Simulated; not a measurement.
# Thickness series of a ZrC/MoSe2/Sc junction, part 4 of 5

Wanted: T(E), the conductance and its decay constant for ZrC/MoSe2/Sc. The lower electrode is ZrC rock salt(111), the upper one Sc hcp(0001); the barrier is MoSe2 3R layers (two layers in the relaxed core). In the first transport cell, after relaxation, the nearest pair of electrode and barrier is Zr–Se at 2.77 Å, along the normal, at the lower face and Sc–Se at 2.73 Å, along the normal, at the upper one. All share a net of side 3.3 Å, which strains the lower electrode by -0.9 %, the upper one by -0.6 % and the barrier by +0.0 %, against typed lattice constants near PBE's. The first steps treat the bulk electrodes alone.

PBE+D3(BJ) DFT, plane waves, PAW files (the session's first sound run).

So far, transmission at the Fermi level (a spin, zone mean): step 5 (transmission over a wide range of energy) 0.0108. Also channels of the lower lead: step 5 0.292.

## Step 6: Conductance, atomic planes in the barrier 3, gap between the electrodes 8.87 Å

Level of this step: PBE DFT, plane waves, PAW files; ballistic transmission by layer matching between semi-infinite leads.

System of this step: ZrC/MoSe2/Sc. The cell holds 29 atoms: 8 Zr, 7 C, 2 Se, 1 Mo and 11 Sc. Cell: a = 3.300 Å, b = 3.300 Å, c = 66.706 Å, α = 90.0°, β = 90.0°, γ = 120.0°. Regions: left electrode, 15 atoms (8 Zr and 7 C); barrier, 3 atoms (2 Se and 1 Mo); right electrode, 11 atoms (11 Sc). Vacuum lies along c.

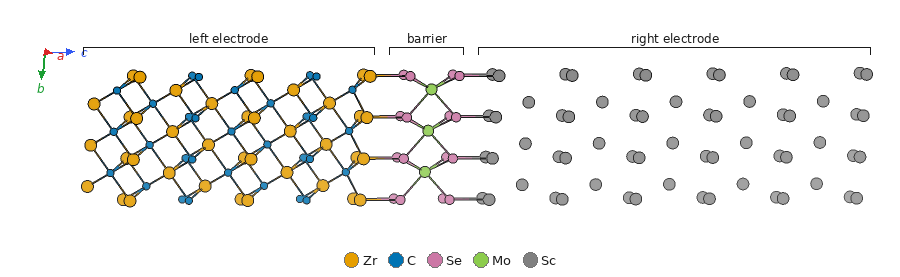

The cell of this step (zirconium orange, carbon blue, selenium pink, molybdenum green, scandium grey). 1×3×1 cells are drawn. Some periodic images of atoms are drawn too.

The conductance needs T(E) within ten thermal energies of the Fermi level, on steps under 1.5 kT, and a finer mesh (30×30), since the current can rest on few wavevectors.

File input.yaml:

```yaml
crystal:
  lattice:
    - [3.3, 0.0, 0.0]
    - [-1.65, 2.8578838325, 0.0]
    - [0.0, 0.0, 66.7059158061]
  atoms:
    - { symbol: Zr, position: [0.33333333, 0.66666667, 0.104938219] }
    - { symbol: C, position: [0.66666667, 0.33333333, 0.1251793005] }
    - { symbol: Zr, position: [0.0, 0.0, 0.145420382] }
    - { symbol: C, position: [0.33333333, 0.66666667, 0.1656614636] }
    - { symbol: Zr, position: [0.66666667, 0.33333333, 0.1859025451] }
    - { symbol: C, position: [0.0, 0.0, 0.2061436266] }
    - { symbol: Zr, position: [0.33333333, 0.66666667, 0.2263847082] }
    - { symbol: C, position: [0.66666667, 0.33333333, 0.2466257897] }
    - { symbol: Zr, position: [0.0, 0.0, 0.2668668712] }
    - { symbol: C, position: [0.33333333, 0.66666667, 0.2871079528] }
    - { symbol: Zr, position: [0.66666667, 0.33333333, 0.3073490343] }
    - { symbol: C, position: [0.0, 0.0, 0.3275901158] }
    - { symbol: Zr, position: [0.33333333, 0.66666667, 0.3478311973] }
    - { symbol: C, position: [0.66666667, 0.33333333, 0.3680722789] }
    - { symbol: Zr, position: [0.0, 0.0, 0.3828903121] }
    - { symbol: Se, position: [0.0, 0.0, 0.4243466941] }
    - { symbol: Mo, position: [0.66666667, 0.33333333, 0.4496251042] }
    - { symbol: Se, position: [0.0, 0.0, 0.4750410321] }
    - { symbol: Sc, position: [0.0, 0.0, 0.5159331348] }
    - { symbol: Sc, position: [0.33333333, 0.66666667, 0.5533604943] }
    - { symbol: Sc, position: [0.0, 0.0, 0.591327304] }
    - { symbol: Sc, position: [0.33333333, 0.66666667, 0.6292941136] }
    - { symbol: Sc, position: [0.0, 0.0, 0.6672609232] }
    - { symbol: Sc, position: [0.33333333, 0.66666667, 0.7052277329] }
    - { symbol: Sc, position: [0.0, 0.0, 0.7431945425] }
    - { symbol: Sc, position: [0.33333333, 0.66666667, 0.7811613521] }
    - { symbol: Sc, position: [0.0, 0.0, 0.8191281618] }
    - { symbol: Sc, position: [0.33333333, 0.66666667, 0.8570949714] }
    - { symbol: Sc, position: [0.0, 0.0, 0.895061781] }
kpoints:
  mp_grid: { grid: [12, 12, 1] }
scf:
  occupations: { method: fermi_dirac, width: 0.1 }
  max_iter: 150
hamiltonian:
  xc: pbe
output:
  transmission:
    kmesh: [30, 30]
    e_range: [-0.26, 0.27]
    de: 0.0375
    leads: [[6, 8], [23, 25]]
```

Launch:

```sh
> dft run input.yaml --threads 4 --pin off --max-ram 10240MiB --backend cpu --events-out ev --progress --plain --runs-dir out
```

Numbers of over 12 decimals in the logs are rounded to 6 here.

What it wrote:

```text
[...]
Crystal: 29 atoms, lattice volume = 629.105 Å³
Basis set: ecut = 420 eV, 12499 PW (Γ)
Bands: 175, of which v1, the nominal top of the filled ones, is band 146 counted from 1 (145 counted from 0)
Symmetry: 6 space group operations
[...]
k-points: 19 of 144 (time reversal used)
[...]
SCF iter   1: F=—  HF=-74628.319349 eV  |F-HF|=—  |Δ(HF+E_count)|=         —  Δρ=1.77e-2  dr2=6.21e2  ethr=1.77e-3  ⟨swp⟩=7.5  Hψ=12555  notcnv=0
[...]
SCF iter  11: F=-74627.214829 eV  HF=-74627.214829 eV  |F-HF|=3.84e-8  |Δ(HF+E_count)|=   4.77e-9  Δρ=1.13e-6  dr2=4.79e-8  ethr=3.44e-11  ⟨swp⟩=8.2  Hψ=8182  notcnv=0
SCF 1 converged in 11 iterations: F = -74627.214829 eV  dr2 = 4.79e-8
[...]
transmission: 479 of 4732 steps passed
transmission: 947 of 4732 steps passed
[...]
transmission: 4732 of 4732 steps passed
SCF converged after 11 iterations
Free energy (F): -74627.214829 eV
[...]
Internal energy: -74626.237341 eV  (E = F + TS)
E sigma→0 (E₀):  -74626.726085 eV
Entropy (-TS):   -0.977488 eV (-33.706 meV/atom)
Fermi energy:    9.553984 eV
[...]
--- Band table (eV; the first three rows and the last of 19) ---
  k-point 0: bands = [... 142 lower, 10.3180, 10.3633, 10.3694, 10.3694, 10.5151, 10.5371, 10.7623, 10.7752, ... 25 higher]
  k-point 1: bands = [... 142 lower, 10.1124, 10.1650, 10.2312, 10.2671, 10.3982, 10.4202, 10.5185, 10.5715, ... 25 higher]
  k-point 2: bands = [... 142 lower, 9.7700, 9.7971, 9.8359, 9.9180, 9.9921, 10.0960, 10.2563, 10.4374, ... 25 higher]
  k-point 18: bands = [... 142 lower, 9.1202, 9.1230, 9.1738, 9.2602, 9.3120, 9.5382, 9.5439, 9.6114, ... 25 higher]
--- Transmission ---
  basis      : 85 plane waves across, 52 finite elements along
  points     : 91, standing for a mesh of 30 x 30
  filling    : by the input's occupations and mesh, since the crystals that have channels conduct as metals do. If one of these is a semiconductor, that mesh has misplaced its level
[...]
filled         : 66.8 meV under the level at which it is neutral
    channels       : 2.733333e-1 a spin
    conductance    : 2.3479e14 S/m² at 300 K; may be off by some 0.1 % by where its bands' edges are placed, 10.1 % from the k-mesh, 5.5 % from the distance to neutral
    slowest decay  : 0.0288 /Å at (0.1000, 0.0333)
[...]
filled         : 4.7 meV under the level at which it is neutral
    channels       : 1.406667e0 a spin
[...]
slowest decay  : 0.0357 /Å at (0.3333, 0.3000)
  junction   : crystal 0 to crystal 1, 17.66 to 43.94 Å
    transmission   : 4.876644e-2 a spin
    conductance    : 3.4923e13 S/m² at 300 K (2.5419e13 on every other point, 3.5071e13 on every other energy)
    error estimate : 0.4 % from the energy spacing and 0.2 % from band edges of the leads and from resonances (wavevectors taken as independent; lower de), 21.9 % from the k-mesh, 13.0 % from the steps of its leads' Hamiltonians or their offsets (lay more layers), 25.0 % from the distance to neutral
    resistance     : 2.6081e-2 Ω µm² beyond half of each lead's own
```

It took 3.1 min on 4 threads of Arm Neoverse V2, shared host; peak memory 3.4 GiB.

Numbers from this step:

| Property | Result |
| --- | --- |
| free energy | -74627.2148 eV |
| Fermi energy | 9.554 eV |
| transmission at the Fermi level (a spin, zone mean) | 0.04877 |
| channels of the lower lead | 0.2733 |
| channels of the upper lead | 1.407 |
| potential step in the lower lead | 6.6 meV |
| ballistic conductance of the lower lead | 2.35e14 S/m² |
| potential step in the upper lead | 7.9 meV |
| ballistic conductance of the upper lead | 1.18e15 S/m² |
| junction conductance | 3.49e13 S/m² |
| error estimates by source, in the log's order | 0.4, 0.2, 21.9, 13, 25 % |
| resistance-area product beyond the leads | 0.02608 Ω um² |

One spin. Transmission, zone mean against energy, zero at the Fermi level:

```
energy (eV)  transmission, zone mean
     -0.260                  0.00823
     -0.223                  0.00750
     -0.185                   0.0104
     -0.147                   0.0184
     -0.110                   0.0204
     -0.072                   0.0372
     -0.035                   0.0320
      0.003                   0.0488
      0.040                   0.0462
      0.077                   0.0552
      0.115                   0.0618
      0.152                   0.0645
      0.190                   0.0642
      0.228                   0.0679
      0.265                   0.0657
```

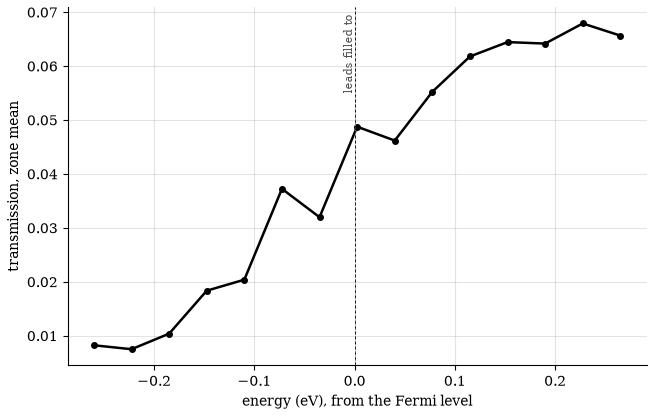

Transmission, zone mean against energy.

One spin. Table of open channels, zone mean by energy, zero at the Fermi level:

```
energy (eV)  lower lead  upper lead
     -0.260        0.38        1.15
     -0.223        0.36        1.19
     -0.185       0.327        1.27
     -0.147        0.32        1.32
     -0.110       0.333        1.35
     -0.072        0.32        1.41
     -0.035       0.273        1.42
      0.003       0.273        1.41
      0.040       0.293        1.51
      0.077         0.3        1.51
      0.115        0.32        1.48
      0.152        0.36        1.31
      0.190       0.367       0.933
      0.228       0.393        0.64
      0.265       0.387        0.54
```

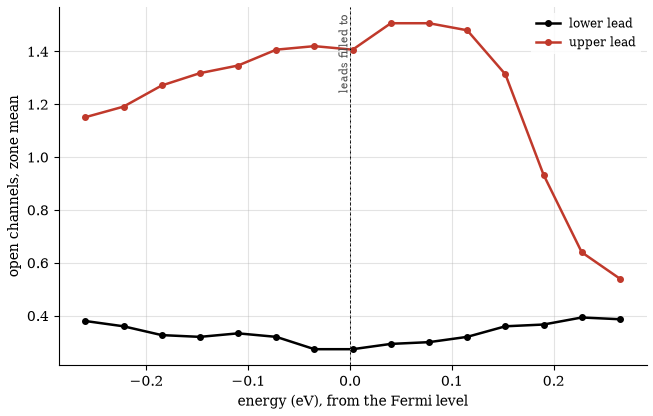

Open channels, zone mean, plotted against energy.

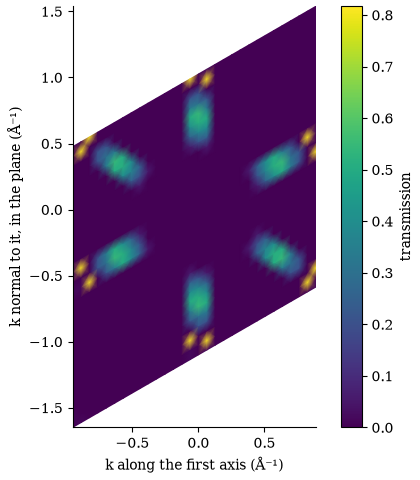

Transmission over k1 and k2. At 0.0025 eV from the Fermi level.

G = 3.5e13 S/m² (1/G = 0.0286 Ω µm²). The largest error estimate is 25 %, from the leads' distance from neutrality. In the worse lead the potential repeats within 7.9 meV, which the program lets pass, though it still puts 13 % of error on the junction's conductance through them. By hand, Landauer's formula with T at one energy: G = (e²/h) ΣT / A = 3.874e-5 S × 0.0975 / 9.431 Å² = 4.0e13 S/m², with T summed over both spins. The printed value averages T over the Fermi window and is 0.87 times this.

## Step 7: Conductance on a fine mesh, 32 atoms

System of this step: ZrC/MoSe2/Sc. The cell holds 32 atoms: 8 Zr, 7 C, 4 Se, 2 Mo and 11 Sc. Cell: a = 3.300 Å, b = 3.300 Å, c = 72.982 Å, α = 90.0°, β = 90.0°, γ = 120.0°. Regions: left electrode, 15 atoms (8 Zr and 7 C); barrier, 6 atoms (4 Se and 2 Mo); right electrode, 11 atoms (11 Sc). Vacuum lies along c.

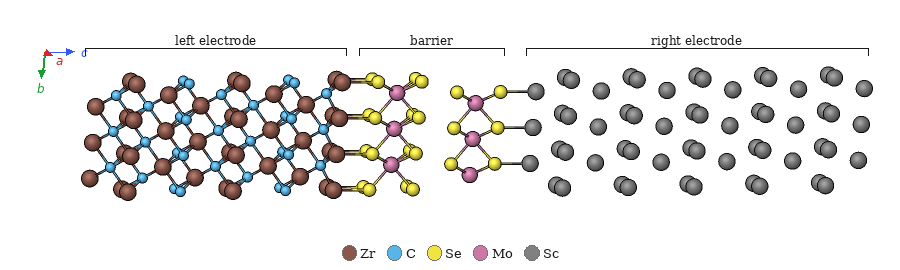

The cell of this step (zirconium brown, carbon blue, selenium yellow, molybdenum pink, scandium grey). Bonds to atoms that aren't drawn are left out. 1×3×1 cells are drawn. Some periodic images of atoms are drawn too.

Barrier layers are added or taken out in the middle, and the relaxed faces stay.

File input.yaml:

```yaml
crystal:
  lattice:
    - [3.3, 0.0, 0.0]
    - [-1.65, 2.8578838325, 0.0]
    - [0.0, 0.0, 72.9815647372]
  atoms:
    - { symbol: Zr, position: [0.33333333, 0.66666667, 0.095914633] }
    - { symbol: C, position: [0.66666667, 0.33333333, 0.1144151939] }
    - { symbol: Zr, position: [0.0, 0.0, 0.1329157548] }
    - { symbol: C, position: [0.33333333, 0.66666667, 0.1514163156] }
    - { symbol: Zr, position: [0.66666667, 0.33333333, 0.1699168765] }
    - { symbol: C, position: [0.0, 0.0, 0.1884174374] }
    - { symbol: Zr, position: [0.33333333, 0.66666667, 0.2069179982] }
    - { symbol: C, position: [0.66666667, 0.33333333, 0.2254185591] }
    - { symbol: Zr, position: [0.0, 0.0, 0.2439191199] }
    - { symbol: C, position: [0.33333333, 0.66666667, 0.2624196808] }
    - { symbol: Zr, position: [0.66666667, 0.33333333, 0.2809202417] }
    - { symbol: C, position: [0.0, 0.0, 0.2994208025] }
    - { symbol: Zr, position: [0.33333333, 0.66666667, 0.3179213634] }
    - { symbol: C, position: [0.66666667, 0.33333333, 0.3364219243] }
    - { symbol: Zr, position: [0.0, 0.0, 0.3499657621] }
    - { symbol: Se, position: [0.0, 0.0, 0.3878573302] }
    - { symbol: Mo, position: [0.66666667, 0.33333333, 0.4109620622] }
    - { symbol: Se, position: [0.0, 0.0, 0.4338055306] }
    - { symbol: Se, position: [0.66666667, 0.33333333, 0.4741808907] }
    - { symbol: Mo, position: [0.33333333, 0.66666667, 0.4969515714] }
    - { symbol: Se, position: [0.66666667, 0.33333333, 0.5201819961] }
    - { symbol: Sc, position: [0.66666667, 0.33333333, 0.557557807] }
    - { symbol: Sc, position: [0.0, 0.0, 0.5917668062] }
    - { symbol: Sc, position: [0.66666667, 0.33333333, 0.6264688685] }
    - { symbol: Sc, position: [0.0, 0.0, 0.6611709308] }
    - { symbol: Sc, position: [0.66666667, 0.33333333, 0.6958729931] }
    - { symbol: Sc, position: [0.0, 0.0, 0.7305750554] }
    - { symbol: Sc, position: [0.66666667, 0.33333333, 0.7652771177] }
    - { symbol: Sc, position: [0.0, 0.0, 0.79997918] }
    - { symbol: Sc, position: [0.66666667, 0.33333333, 0.8346812424] }
    - { symbol: Sc, position: [0.0, 0.0, 0.8693833047] }
    - { symbol: Sc, position: [0.66666667, 0.33333333, 0.904085367] }
kpoints:
  mp_grid: { grid: [12, 12, 1] }
scf:
  occupations: { method: fermi_dirac, width: 0.1 }
  max_iter: 150
hamiltonian:
  xc: pbe
output:
  transmission:
    kmesh: [30, 30]
    e_range: [-0.26, 0.27]
    de: 0.0375
    leads: [[6, 8], [26, 28]]
```

What it wrote:

```text
[...]
Crystal: 32 atoms, lattice volume = 688.290 Å³
Basis set: ecut = 420 eV, 13659 PW (Γ)
Bands: 203, of which v1, the nominal top of the filled ones, is band 169 counted from 1 (168 counted from 0)
Symmetry: 6 space group operations
[...]
k-points: 19 of 144 (time reversal used)
[...]
SCF iter   1: F=—  HF=-90524.446082 eV  |F-HF|=—  |Δ(HF+E_count)|=         —  Δρ=1.72e-2  dr2=7.20e2  ethr=1.77e-3  ⟨swp⟩=8.5  Hψ=15585  notcnv=0
[...]
SCF iter  12: F=-90523.302896 eV  HF=-90523.302896 eV  |F-HF|=4.23e-8  |Δ(HF+E_count)|=   1.15e-8  Δρ=8.60e-7  dr2=4.86e-8  ethr=2.97e-11  ⟨swp⟩=7.9  Hψ=9489  notcnv=0
SCF 1 converged in 12 iterations: F = -90523.302896 eV  dr2 = 4.86e-8
[...]
transmission: 560 of 5551 steps passed
transmission: 1113 of 5551 steps passed
[...]
transmission: 5551 of 5551 steps passed
SCF converged after 12 iterations
Free energy (F): -90523.302896 eV
[...]
Internal energy: -90522.287211 eV  (E = F + TS)
E sigma→0 (E₀):  -90522.795053 eV
Entropy (-TS):   -1.015685 eV (-31.740 meV/atom)
Fermi energy:    9.888783 eV
[...]
--- Band table (eV; the first three rows and the last of 19) ---
  k-point 0: bands = [... 165 lower, 10.6530, 10.6989, 10.7208, 10.7208, 10.8533, 10.8725, 11.0976, 11.1126, ... 30 higher]
  k-point 1: bands = [... 165 lower, 10.4546, 10.5002, 10.5663, 10.6085, 10.7314, 10.7771, 10.8826, 10.8887, ... 30 higher]
  k-point 2: bands = [... 165 lower, 10.1045, 10.1263, 10.1603, 10.2360, 10.3302, 10.3808, 10.5783, 10.7710, ... 30 higher]
  k-point 18: bands = [... 165 lower, 9.4581, 9.4692, 9.5959, 9.6427, 9.6875, 9.8729, 9.8800, 9.9508, ... 30 higher]
--- Transmission ---
  basis      : 85 plane waves across, 61 finite elements along
  points     : 91, standing for a mesh of 30 x 30
[...]
filled         : 66.2 meV under the level at which it is neutral
    channels       : 2.733333e-1 a spin
[...]
slowest decay  : 0.0293 /Å at (0.1000, 0.0333)
[...]
filled         : 4.7 meV under the level at which it is neutral
    channels       : 1.406667e0 a spin
[...]
slowest decay  : 0.0358 /Å at (0.3333, 0.3000)
  junction   : crystal 0 to crystal 1, 17.66 to 50.22 Å
    transmission   : 1.298822e-2 a spin
[...]
resistance     : 1.0707e-1 Ω µm² beyond half of each lead's own
```

The job ended after 4.2 min (4 threads; peak memory 4.1 GiB; 16 min of CPU time).

Numbers from this step:

```
free energy                                         : -90523.3029 eV
Fermi energy                                        : 9.889 eV
transmission at the Fermi level (a spin, zone mean) : 0.01299
potential step in the lower lead                    : 6.5 meV
potential step in the upper lead                    : 6 meV
junction conductance                                : 9.12e12 S/m²
error estimates by source, in the log's order       : 0.5, 1.1, 51, 14.2, 1.4 %
resistance-area product beyond the leads            : 0.1071 Ω um²
```

One spin. Transmission, zone mean against energy, zero at the Fermi level:

```
energy (eV)  transmission, zone mean
     -0.260                  0.00116
     -0.223                  0.00208
     -0.185                  0.00160
     -0.147                  0.00749
     -0.110                  0.00888
     -0.072                   0.0105
     -0.035                  0.00949
      0.003                   0.0130
      0.040                   0.0118
      0.077                   0.0112
      0.115                  0.00893
      0.152                  0.00723
      0.190                  0.00536
      0.228                   0.0101
      0.265                  0.00786
```

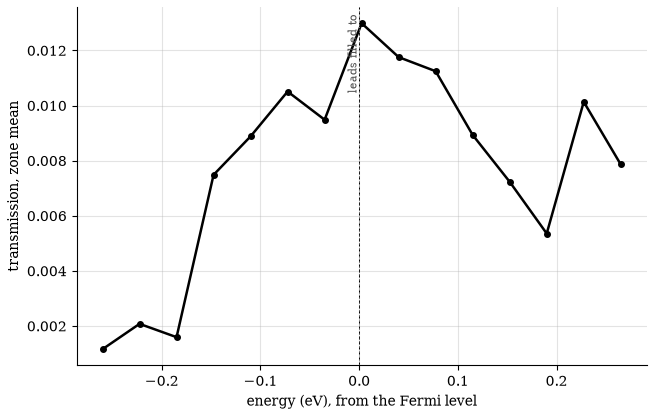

Transmission, zone mean against energy.

One spin. Table of open channels, zone mean by energy, zero at the Fermi level:

```
energy (eV)  lower lead  upper lead
     -0.260        0.38        1.15
     -0.223        0.36        1.19
     -0.185       0.327        1.27
     -0.147        0.32        1.32
     -0.110       0.333        1.35
     -0.072        0.32        1.41
     -0.035       0.273        1.42
      0.003       0.273        1.41
      0.040       0.293        1.51
      0.077         0.3        1.51
      0.115        0.32        1.48
      0.152        0.36        1.32
      0.190       0.367       0.933
      0.228       0.393        0.64
      0.265       0.387        0.54
```

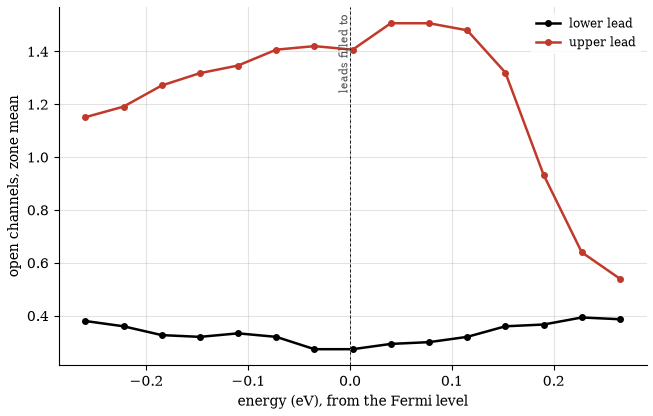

Open channels, zone mean against energy.

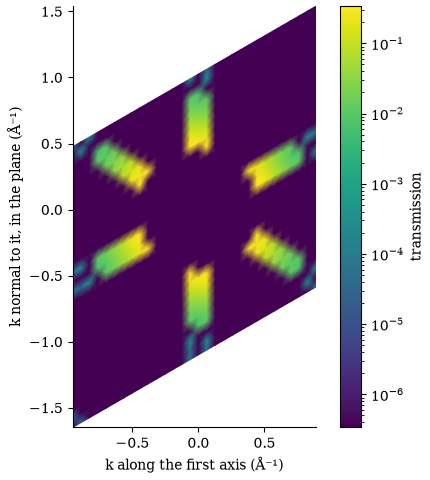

Transmission over k1 and k2. At 0.0025 eV from the Fermi level; zeros and values more than six decades under the largest are shown at that floor.

G = 9.1e12 S/m² (1/G = 0.110 Ω µm²), 0.26 times the step before of this kind. The largest error estimate is 51 %, from the mesh across the current. In the worse lead the potential repeats within 6.5 meV, which the program lets pass, though it still puts 14 % of error on the junction's conductance through them.

(Continued in part 5 of 5.)

[Logs are printed without paths, hosts, clocks, repeated set-up lines and the standing remarks that a program may print on its own settings, such as how far it seeks lower states.]

[Hosts, paths, dates, database ids (printed as entryN), source tags and the programs' standing remarks are cut or masked in the printed files.]
